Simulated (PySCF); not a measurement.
## Electronic structure of CH$_{5}$BF$_{3}$N (B(NH2Me)F3) in real space

Input file:

```
{"job": {"kind": "nmr", "xc": "PBE0", "basis": "pcSseg-1"}, "charge": 0, "multiplicity": 1}
B     -0.293838    -0.402412    -1.261162
N     -0.204838    -0.438562     0.399754
C      0.480832     0.720699     0.980693
H      0.260640    -1.313396     0.649148
H     -1.164826    -0.512988     0.741725
H      0.517540     0.668601     2.077684
H      1.496997     0.758583     0.570118
H     -0.053235     1.625430     0.665299
F      1.008908    -0.358805    -1.677571
F     -1.006190     0.732770    -1.540117
F     -0.943961    -1.565410    -1.574701
```

Launched as:

```sh
OMP_NUM_THREADS=1 python probes_run.py task.json out
```

Geometry: PBE0-D3(BJ)/def2-SVP.

The calculation used PBE0/pcSseg-1, SCF density, gas phase, non-relativistic (PySCF).

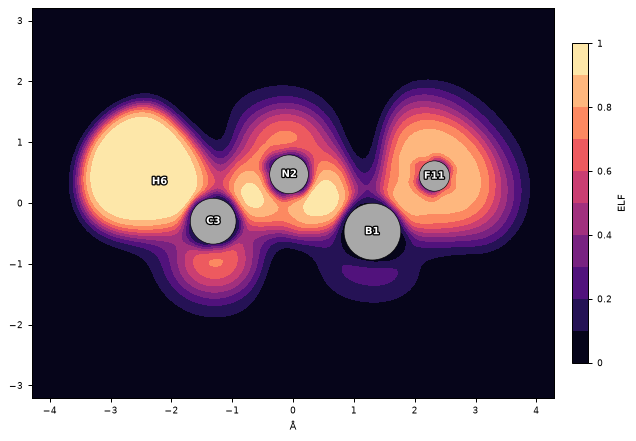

Figure 1. Electron localisation function on the plane of atoms N2, C3 and H6. Grey discs cover the atomic cores.

Question: What does the map show?

Answer: Atoms in the plane: B, N, C, H and F. B–F (1.37 Å): the ELF peaks at about 0.85 between the atoms, as expected for a polar covalent bond. C–N (1.47 Å): the ELF peaks at about 0.95 between the atoms, as expected for localised, covalent bonding. B–N (1.66 Å): the ELF peaks at about 0.95 between the atoms; a shared but strongly polarised pair. C–H (1.10 Å): the ELF climbs to about 1 towards the hydrogen, as it does in any bond to H; a covalent bond by its length. The ELF also peaks beside F11, away from the bonds: lone-pair regions.

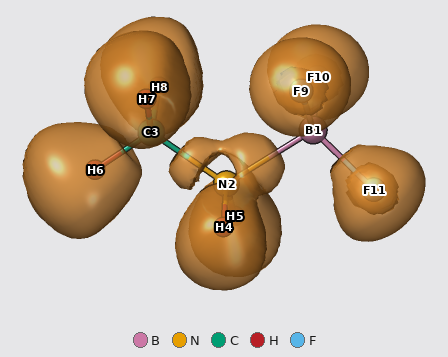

Figure 2. Isosurface of the ELF at 0.75 (orange), seen across its widest extent. Core shells and regions of very low density are left out.

Question: Describe the localisation domains.

Answer: The ELF exceeds this value in three regions around hydrogen nuclei, three regions on F in which the atom's valence shell and bonds are merged and one joined region spread over several atoms (H, N), in which their bonds and any lone pairs are merged.

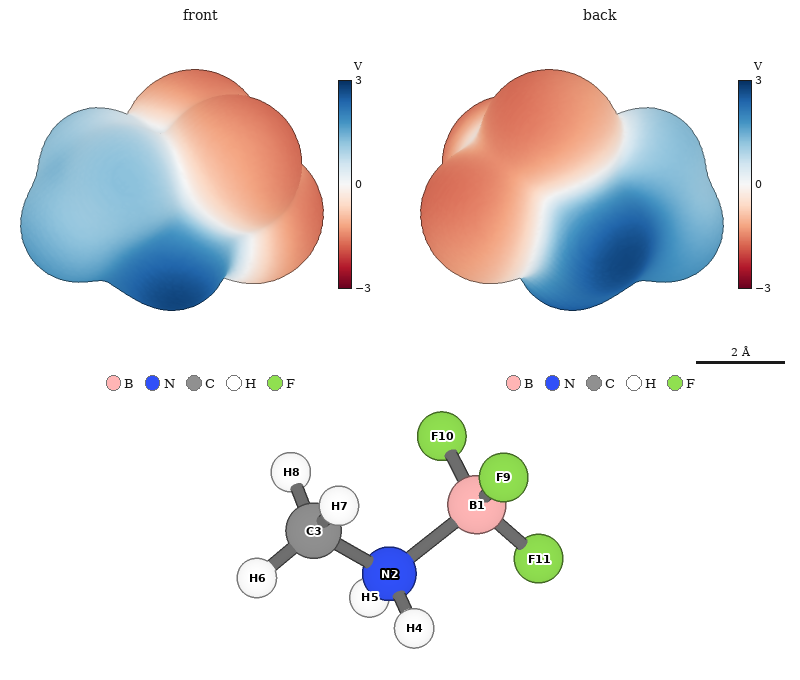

Figure 3. The electrostatic potential painted on the density surface at 0.002 e/bohr³, seen from the front and from behind; red is negative and blue positive. The bare structure is drawn below in the same view.

Question: Which sites attract a positive test charge, and which a negative one?

Answer: A positive charge is drawn to the negative regions and a negative charge to the positive ones. The most negative region (about −1.7 V, or −39 kcal/mol for a unit charge) lies over F9, F10 and F11, the most positive (about +2.7 V, or +62 kcal/mol for a unit charge) over H4 and H5.

Question: What dipole moment does the calculation give?

Answer: Its dipole moment is 6.31 D.

Cost: the PBE0/pcSseg-1 NMR shielding run behind this (11 atoms in its input) took 14 s (wall time) on one thread of Arm Neoverse V1, with a peak memory of 0.69 GiB. The host was shared, so the time is rough.
